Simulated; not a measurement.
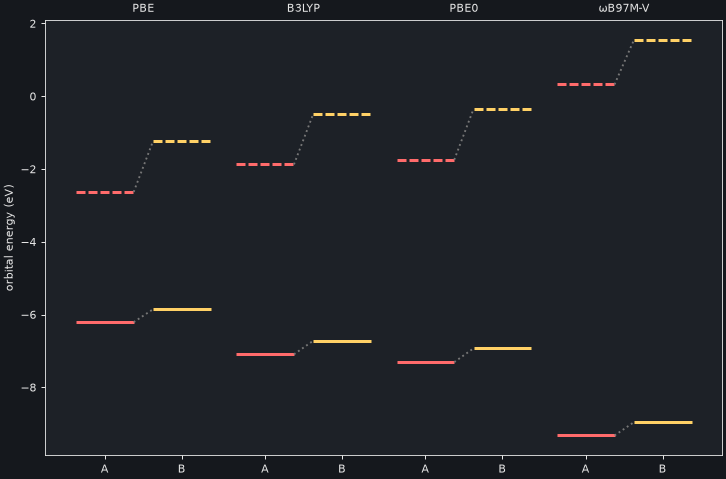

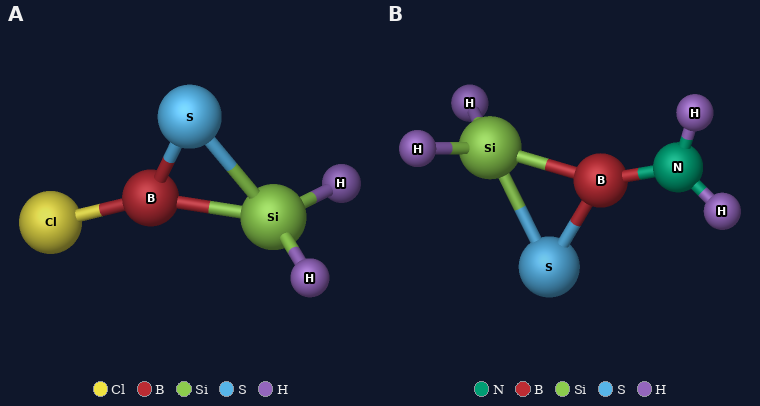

One change: A, BSiH₂SCl (SMILES ClB1[SiH2]S1), becomes B, BSiNH₄S (SMILES NB1[SiH2]S1). Cl on B is replaced by NH₂. HOMO (solid) and LUMO (dashed) computed in def2-TZVPP at PBE0-D4/def2-TZVP geometries, both minima by their frequencies, gas phase. Empty levels above zero depend strongly on the basis.

What does the change do to HOMO and LUMO?

Answer. PBE: the HOMO rises by 0.35 eV, the LUMO rises by 1.39 eV, and the separation goes from 3.58 to 4.61 eV. B3LYP: the HOMO rises by 0.37 eV, the LUMO rises by 1.38 eV, and the separation goes from 5.22 to 6.23 eV. PBE0: the HOMO rises by 0.38 eV, the LUMO rises by 1.40 eV, and the separation goes from 5.56 to 6.58 eV. ωB97M-V: the HOMO rises by 0.36 eV, the LUMO rises by 1.21 eV, and the separation goes from 9.65 to 10.50 eV.

Do the functionals agree on the effect?

Answer. They agree on the direction for both levels; the HOMO shift lies between 0.35 and 0.38 eV and the LUMO shift between 1.21 and 1.40 eV, while the separations themselves differ by up to 6.1 eV between functionals.
